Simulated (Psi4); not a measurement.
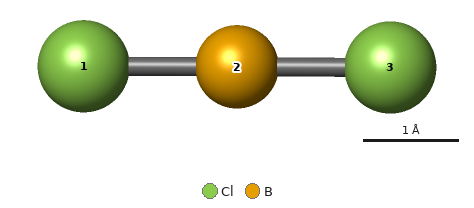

Figure 1. The structure (ball-and-stick view, seen on its broad side; atoms are numbered from 1 in the order of the input). Bond lengths as drawn: B–Cl 1.62 Å.

Run report: BCl2 (charge +1), excited-state calculation

System: BCl2, charge +1.
Method: TDA (B3LYP)/6-311G**, RKS (Psi4 1.11).

The geometry was optimised with B3LYP/6-311G**.

Input (job.dat):
```python
memory 1600 MB

molecule mol {
  1 1
  Cl     1.19138161     2.64823951     0.94130471
  B      0.00032881    -0.00122832     0.00003779
  Cl    -1.19244364    -2.64961335    -0.94204926
  units au
  symmetry c1
}

set {
  basis 6-311G**
  save_jk true
}

from psi4.driver.procrouting.response.scf_response import tdscf_excitations
e, wfn = energy("b3lyp", return_wfn=True)
states = tdscf_excitations(wfn, states=4, tda=True)
print_variables()
```

Run as:
```bash
psi4 -i job.dat -o job.out -n 1
```

The program's output:
```
Psi4 1.11 release

   => Loading Basis Set <=

    Name: 6-311G**
    Role: ORBITAL
    Keyword: BASIS

         ---------------------------------------------------------
                                   SCF
                              RKS Reference
                        1 Threads,   1525 MiB Core
         ---------------------------------------------------------

  ==> Geometry <==

    Molecular point group: c1
    Full point group: Cs

    Geometry (in Bohr), charge = 1, multiplicity = 1:

       Center              X                  Y                   Z               Mass
    ------------   -----------------  -----------------  -----------------  -----------------
         CL           1.497286643396     2.661270656353    -0.000000000000    34.968852682000
         B            0.000821807669    -0.000469932944     0.000000000000    11.009305360000
         CL          -1.497545374549    -2.661122706539     0.000000000000    34.968852682000

  Running in c1 symmetry.

  Rotational constants: A = 5271793.44556  B =      0.09231  C =      0.09231 [cm^-1]
  Rotational constants: A = 158044391511.34500  B =   2767.52101  C =   2767.52097 [MHz]
  Nuclear repulsion =  102.994568139763942

  Charge       = 1
  Multiplicity = 1
  Electrons    = 38
  Nalpha       = 19
  Nbeta        = 19

  ==> Algorithm <==

  SCF Algorithm Type is DF.
  DIIS enabled.
  MOM disabled.
  Fractional occupation disabled.
  Guess Type is SAD.
  Energy threshold   = 1.00e-06
  Density threshold  = 1.00e-06
  Integral threshold = 1.00e-12

  ==> Primary Basis <==

  Basis Set: 6-311G**
    Blend: 6-311G**
    Number of shells: 32
    Number of basis functions: 70
    Number of Cartesian functions: 73
    Spherical Harmonics?: true
    Max angular momentum: 2

  ==> DFT Potential <==

   => LibXC <=

    Version 7.1.2

   => Composite Functional: B3LYP <=

    B3LYP Hyb-GGA Exchange-Correlation Functional

    Deriv               =              1
    GGA                 =           TRUE
    Meta                =          FALSE

    Exchange Hybrid     =           TRUE
    MP2 Hybrid          =          FALSE

   => Exchange Functionals <=

    0.0800   Slater exchange
    0.7200         Becke 88

   => Exact (HF) Exchange <=

    0.2000               HF

   => Correlation Functionals <=

    0.1900   Vosko, Wilk & Nusair (VWN5_RPA)
    0.8100   Lee, Yang & Parr

   => LibXC Density Thresholds  <==

    XC_HYB_GGA_XC_B3LYP:  1.00E-15

   => Molecular Quadrature <=

    Radial Scheme          =       TREUTLER
    Pruning Scheme         =           NONE
    Nuclear Scheme         =       TREUTLER

    Blocking Scheme        =         OCTREE
    BS radius alpha        =              1
    Pruning alpha          =              1
    Radial Points          =             75
    Spherical Points       =            302
    Total Points           =          62502
    Total Blocks           =            540
    Max Points             =            255
    Max Functions          =             62
    Weights Tolerance      =       1.00E-15

   => Loading Basis Set <=

    Name: (6-311G** AUX)
    Role: JKFIT
    Keyword: DF_BASIS_SCF

  ==> Integral Setup <==

  DFHelper Memory: AOs need 0.013 GiB; user supplied 1.024 GiB.
  SCF_SUBTYPE=INCORE selected. In-core MEM_DF algorithm will be used.
  Using in-core AOs.

  ==> MemDFJK: Density-Fitted J/K Matrices <==

    J tasked:                   Yes
    K tasked:                   Yes
    wK tasked:                   No
    Memory [MiB]:              1048
    Algorithm:                 Core
    Schwarz Cutoff:           1E-12
    Mask sparsity (%):       5.7959
    Fitting Condition:        1E-10

   => Auxiliary Basis Set <=

  Basis Set: (6-311G** AUX)
    Blend: CC-PVTZ-JKFIT
    Number of shells: 99
    Number of basis functions: 321
    Number of Cartesian functions: 386
    Spherical Harmonics?: true
    Max angular momentum: 4

  Cached 100.0% of DFT collocation blocks in 0.094 [GiB].

  Minimum eigenvalue in the overlap matrix is 9.8324503207E-03.
  Reciprocal condition number of the overlap matrix is 2.4486978275E-03.
    Using symmetric orthogonalization.

  ==> Pre-Iterations <==

  SCF Guess: Superposition of Atomic Densities via on-the-fly atomic UHF (no occupation information).

   -------------------------
    Irrep   Nso     Nmo
   -------------------------
     A         70      70
   -------------------------
    Total      70      70
   -------------------------

  ==> Iterations <==

                           Total Energy        Delta E     RMS |[F,P]|

   @DF-RKS iter SAD:  -945.38845303903406   -9.45388e+02   0.00000e+00
   @DF-RKS iter   1:  -945.01892722958212    3.69526e-01   3.14583e-03 DIIS/ADIIS
   @DF-RKS iter   2:  -945.02619921720236   -7.27199e-03   1.73190e-03 DIIS/ADIIS
   @DF-RKS iter   3:  -945.03153720544640   -5.33799e-03   4.08996e-04 DIIS/ADIIS
   @DF-RKS iter   4:  -945.03196028243906   -4.23077e-04   1.66210e-04 DIIS/ADIIS
   @DF-RKS iter   5:  -945.03202758645148   -6.73040e-05   7.35604e-06 DIIS
   @DF-RKS iter   6:  -945.03202773139003   -1.44939e-07   1.15818e-06 DIIS
   @DF-RKS iter   7:  -945.03202773493865   -3.54862e-09   7.07901e-08 DIIS
  Energy and wave function converged.

  ==> Post-Iterations <==

   Electrons on quadrature grid:
      Ntotal   =   38.0000019852 ; deviation = 1.985e-06

    Orbital Energies [Eh]
    ---------------------

    Doubly Occupied:

       1A   -101.866158     2A   -101.866158     3A     -9.780045
       4A     -9.780033     5A     -7.542164     6A     -7.542163
       7A     -7.535925     8A     -7.535925     9A     -7.535924
      10A     -7.535924    11A     -7.165106    12A     -1.166729
      13A     -1.152695    14A     -0.784578    15A     -0.740420
      16A     -0.668991    17A     -0.668991    18A     -0.617316
      19A     -0.617316

    Virtual:

      20A     -0.314193    21A     -0.314193    22A     -0.239008
      23A     -0.067126    24A     -0.044183    25A     -0.031104
      26A      0.014471    27A      0.014471    28A      0.036896
      29A      0.081632    30A      0.081632    31A      0.153471
      32A      0.153471    33A      0.243446    34A      0.278868
      35A      0.278869    36A      0.407955    37A      0.407955
      38A      0.478562    39A      0.562605    40A      0.562607
      41A      0.654023    42A      0.654024    43A      0.686737
      44A      0.686738    45A      0.785046    46A      0.865237
      47A      1.066231    48A      1.165657    49A      1.165657
      50A      1.448501    51A      1.448501    52A      1.598300
      53A      1.756411    54A      1.872391    55A      1.872391
      56A      1.912445    57A      1.912446    58A      1.934835
      59A      2.291299    60A      9.437716    61A      9.466762
      62A     14.029063    63A     25.175844    64A     25.175844
      65A     25.228569    66A     25.228569    67A     25.459877
      68A     25.998792    69A    215.457930    70A    215.466984

    Final Occupation by Irrep:
              A
    DOCC [    19 ]
    NA   [    19 ]
    NB   [    19 ]

  @DF-RKS Final Energy:  -945.03202773493865

   => Energetics <=

    Nuclear Repulsion Energy =            102.9945681397639419
    One-Electron Energy =               -1497.3223522402754497
    Two-Electron Energy =                 497.8400473850568915
    DFT Exchange-Correlation Energy =     -48.5442910194840991
    Empirical Dispersion Energy =           0.0000000000000000
    VV10 Nonlocal Energy =                  0.0000000000000000
    Total Energy =                       -945.0320277349387652

Computation Completed

Properties will be evaluated at   0.000000,   0.000000,   0.000000 [a0]

Properties computed using the SCF density matrix

 Multipole Moments:

 ------------------------------------------------------------------------------------
     Multipole            Electronic (a.u.)      Nuclear  (a.u.)        Total (a.u.)
 ------------------------------------------------------------------------------------

 L = 1.  Multiply by 2.5417464519 to convert [e a0] to [Debye]
 Dipole X            :          0.0006566           -0.0002894            0.0003672
 Dipole Y            :         -0.0003970            0.0001655           -0.0002315
 Dipole Z            :          0.0000000           -0.0000000            0.0000000
 Magnitude           :                                                    0.0004341

 ------------------------------------------------------------------------------------

	total time  =          2 seconds =       0.03 minutes

******************************************************************************************
**********                               WARNING                                **********
**********       The names of excited state variables changed between 1.5       **********
**********     and 1.6. For a quick solution, remove the symmetry specifier     **********
**********   from the variable name. For full details, see 'Notes on Psivars'   **********
**********                        in the documentation.                         **********
******************************************************************************************

         ---------------------------------------------------------
                         TDSCF excitation energies
         ---------------------------------------------------------

  ==> Options <==

     Residual threshold  : 1.0000e-04
     Initial guess       : denominators
     Reference           : RHF
     Solver type         : TDA (Davidson)

  ==> Requested Excitations <==

      4 singlet states with A symmetry

  ==> Seeking the lowest 4 singlet states with A symmetry

                         Generalized Davidson Solver

  ==> Options <==

    Max number of iterations        = 60
    Eigenvector tolerance           = 1.0000e-04
    Max number of expansion vectors = 800

  => Iterations <=
                           Max[D[value]]     Max[|R|]   # vectors
  DavidsonSolver iter   1:   2.93813e-01  2.31727e-02     16
  DavidsonSolver iter   2:   5.13280e-04  1.09286e-03     20
  DavidsonSolver iter   3:   7.06136e-07  3.76026e-05     24      Converged

******************************************************************************************
**********                               WARNING                                **********
**********  Length-gauge rotatory strengths are **NOT** gauge-origin invariant  **********
******************************************************************************************

                                    Excitation Energy         Total Energy        Oscillator Strength             Rotatory Strength
     #   Sym: GS->ES (Trans)        au              eV              au          au (length)    au (velocity)    au (length)    au (velocity)
    ---- -------------------- --------------- --------------- --------------- --------------- --------------- --------------- ---------------
     1        A->A (1 A)       0.24620         6.69956        -944.78582       0.0000          0.0000          0.0000          0.0000
     2        A->A (1 A)       0.25182         6.85224        -944.78021       0.0000          0.0000          0.0000         -0.0000
     3        A->A (1 A)       0.25182         6.85224        -944.78021       0.0000          0.0000          0.0000          0.0000
     4        A->A (1 A)       0.29332         7.98151        -944.73871       0.0000          0.0000         -0.0000         -0.0000

Contributing excitations
Only contributions with abs(coeff) > 1.00e-01 will be printed:

Excited State    1 (1 A):   0.24620 au   185.06 nm f = 0.0000
  Sums of squares: Xssq =  1.000000e+00
     18a  ->  20a    -0.706893 (49.970%)
     19a  ->  21a     0.706880 (49.968%)

Excited State    2 (1 A):   0.25182 au   180.94 nm f = 0.0000
  Sums of squares: Xssq =  1.000000e+00
     18a  ->  20a    -0.706864 (49.966%)
     19a  ->  21a    -0.706878 (49.968%)

Excited State    3 (1 A):   0.25182 au   180.94 nm f = 0.0000
  Sums of squares: Xssq =  1.000000e+00
     18a  ->  21a    -0.706870 (49.967%)
     19a  ->  20a     0.706872 (49.967%)

Excited State    4 (1 A):   0.29332 au   155.34 nm f = 0.0000
  Sums of squares: Xssq =  1.000000e+00
     16a  ->  20a     0.706775 (49.953%)
     17a  ->  21a    -0.706758 (49.951%)

******************************************************************************************
**********                               WARNING                                **********
**********       The names of excited state variables changed between 1.5       **********
**********     and 1.6. For a quick solution, remove the symmetry specifier     **********
**********   from the variable name. For full details, see 'Notes on Psivars'   **********
**********                        in the documentation.                         **********
******************************************************************************************

  Variable Map:
  ----------------------------------------------------------------------------
  "CURRENT ENERGY"              =>    -945.032027734939
  "CURRENT REFERENCE ENERGY"    =>    -945.032027734939
  "DD SOLVATION ENERGY"         =>       0.000000000000
  "DFT FUNCTIONAL TOTAL ENERGY" =>    -945.032027734939
  "DFT TOTAL ENERGY"            =>    -945.032027734939
  "DFT VV10 ENERGY"             =>       0.000000000000
  "DFT XC ENERGY"               =>     -48.544291019484
  "GRID ELECTRONS ALPHA"        =>      19.000000992591
  "GRID ELECTRONS BETA"         =>      19.000000992591
  "GRID ELECTRONS TOTAL"        =>      38.000001985183
  "NUCLEAR REPULSION ENERGY"    =>     102.994568139764
  "ONE-ELECTRON ENERGY"         =>   -1497.322352240275
  "PCM POLARIZATION ENERGY"     =>       0.000000000000
  "PE ENERGY"                   =>       0.000000000000
  "SCF ITERATION ENERGY"        =>    -945.032027734939
  "SCF ITERATIONS"              =>       7.000000000000
  "SCF TOTAL ENERGY"            =>    -945.032027734939
  "TWO-ELECTRON ENERGY"         =>     497.840047385057
  "XC GRID RADIAL POINTS"       =>      75.000000000000
  "XC GRID SPHERICAL POINTS"    =>     302.000000000000
  "XC GRID TOTAL POINTS"        =>   62502.000000000000

  Array Variable Map:
  ----------------------------------------------------------------------------
  "CURRENT DIPOLE"              =>       0.000367177581 ... 0.000000000000 1 by 3
  "SCF DIPOLE"                  =>       0.000367177581 ... 0.000000000000 1 by 3
  "SCF TOTAL ENERGIES"          =>    -945.388453039034 ... -945.032027734939 1 by 8

    Psi4 run time: 0:00:04.97
```

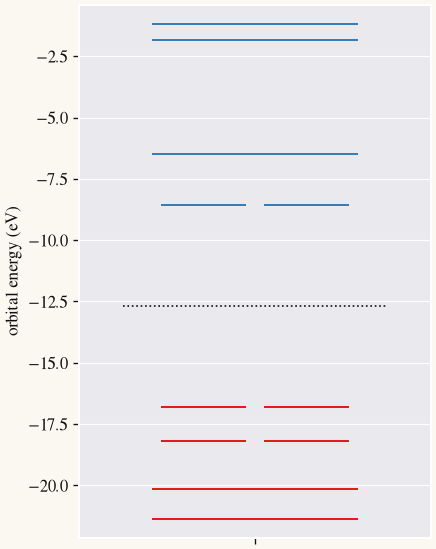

Figure 2. Orbital energies near the frontier; the dotted line parts filled from empty levels, and levels within 0.02 eV of each other stand side by side. Highest filled −16.80 eV, lowest empty −8.55 eV, 8.25 eV apart.

Key numbers:

```json
{"quantity": "outcome", "value": "converged"}
{"quantity": "total energy", "value": "−945.032028 hartree"}
{"quantity": "basis functions", "value": "70"}
{"quantity": "HOMO", "value": "−16.80 eV"}
{"quantity": "LUMO", "value": "−8.55 eV"}
{"quantity": "lowest excitation", "value": "6.70 eV"}
{"quantity": "hardware", "value": "1 thread of Intel Xeon @ 2.50GHz (Skylake/Cascade Lake), 16 GiB of memory available, shared host"}
{"quantity": "wall time", "value": "6.6 s"}
{"quantity": "peak memory", "value": "0.31 GiB"}
```
